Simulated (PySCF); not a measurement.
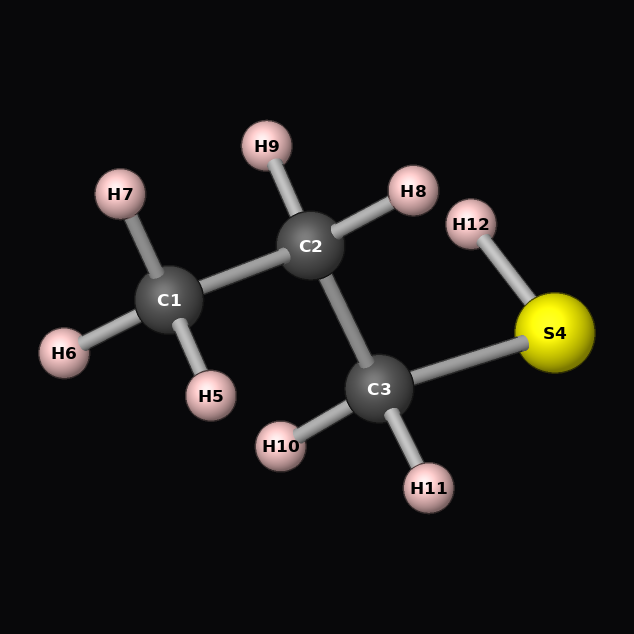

The questions are on Mulliken charges. Computed geometry: PBE0-D3(BJ)/def2-SVP optimisation. No frequency run is at hand to confirm it as a minimum. Method: PBE0/def2-SVP, gas phase (PySCF 2.14.0).

**Which atom carries the highest charge (most positive or least negative)?**

H10, H11 (0.08 e).

**And the lowest?**

C3 (−0.19 e).

Give the Mulliken charges atom by atom.

```tsv
atom	value (e)
C1	−0.09
C2	−0.06
C3	−0.19
S4	−0.11
H5	0.04
H6	0.04
H7	0.05
H8	0.05
H9	0.04
H10	0.08
H11	0.08
H12	0.07
```

Mulliken values depend strongly on the basis set and can even reverse the polarity of a bond.

Run time: the PBE0/def2-SVP NMR shielding run behind this (12 atoms in its input) took 5.6 s of wall time on one thread (processor not recorded).
